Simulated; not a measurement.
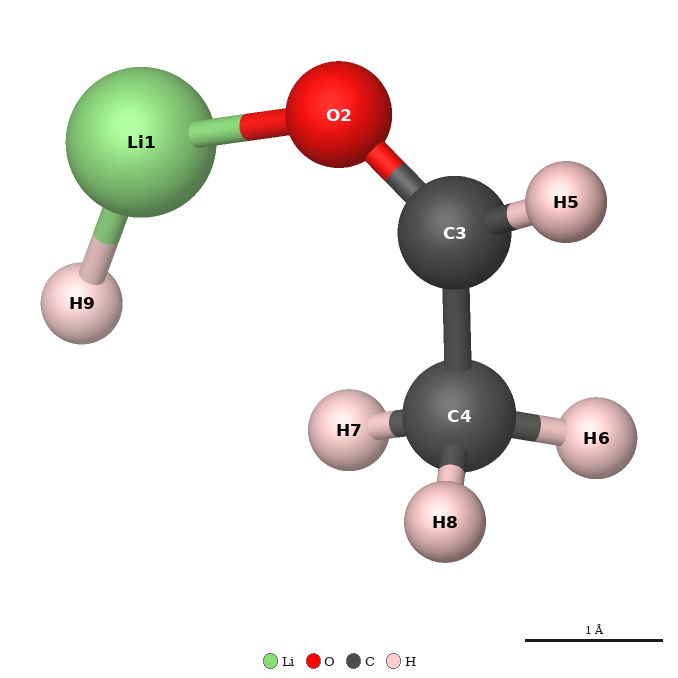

Atoms carry their numbers in the input. The computed structure is the end point of a PBE-D4/def2-SVP optimisation. No frequency run is at hand to confirm it as a minimum.

List the bonds and their lengths.

```tsv
bond	length (Å)
Li1–O2	1.911
Li1–H9	1.636
O2–C3	1.231
C3–C4	1.490
C3–H5	1.126
C4–H6	1.112
C4–H7	1.113
C4–H8	1.113
```

The calculation behind this (9 atoms in its input) needed 65 s on 2 threads of Arm Neoverse V1. The host was shared with other jobs. The program was a development build.
